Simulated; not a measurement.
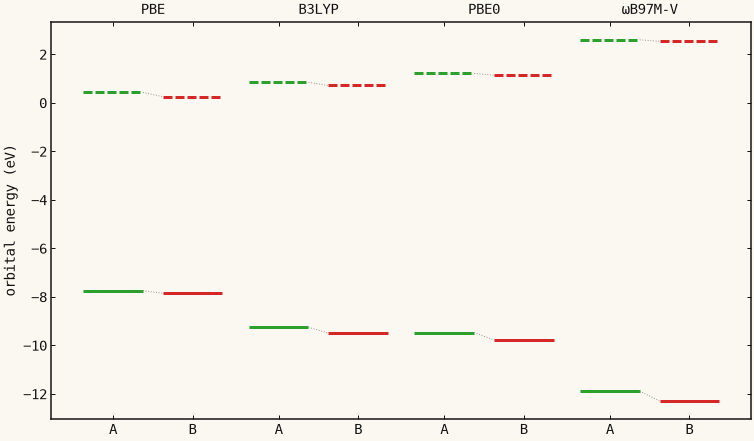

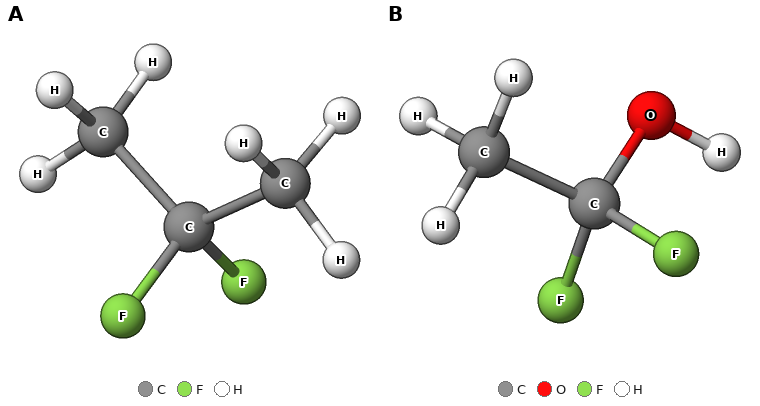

One change: A, C₃H₆F₂ (SMILES CC(C)(F)F), becomes B, C₂H₄F₂O (SMILES CC(O)(F)F). CH₃ on C is replaced by OH. HOMO (solid) and LUMO (dashed) computed in def2-TZVPP at PBE0-D4/def2-TZVP geometries, both minima by their frequencies, gas phase. Empty levels above zero depend strongly on the basis.

Q: What does the change do to HOMO and LUMO?

A: PBE: the HOMO falls by 0.11 eV, the LUMO falls by 0.17 eV, and the separation goes from 8.17 to 8.11 eV. B3LYP: the HOMO falls by 0.24 eV, the LUMO falls by 0.13 eV, and the separation goes from 10.10 to 10.21 eV. PBE0: the HOMO falls by 0.30 eV, the LUMO falls by 0.07 eV, and the separation goes from 10.68 to 10.91 eV. ωB97M-V: the HOMO falls by 0.41 eV, the LUMO falls by 0.06 eV, and the separation goes from 14.48 to 14.83 eV.

Q: Do the functionals agree on the effect?

A: They agree on the direction for both levels; the HOMO shift lies between −0.41 and −0.11 eV and the LUMO shift between −0.17 and −0.06 eV, while the separations themselves differ by up to 6.7 eV between functionals.
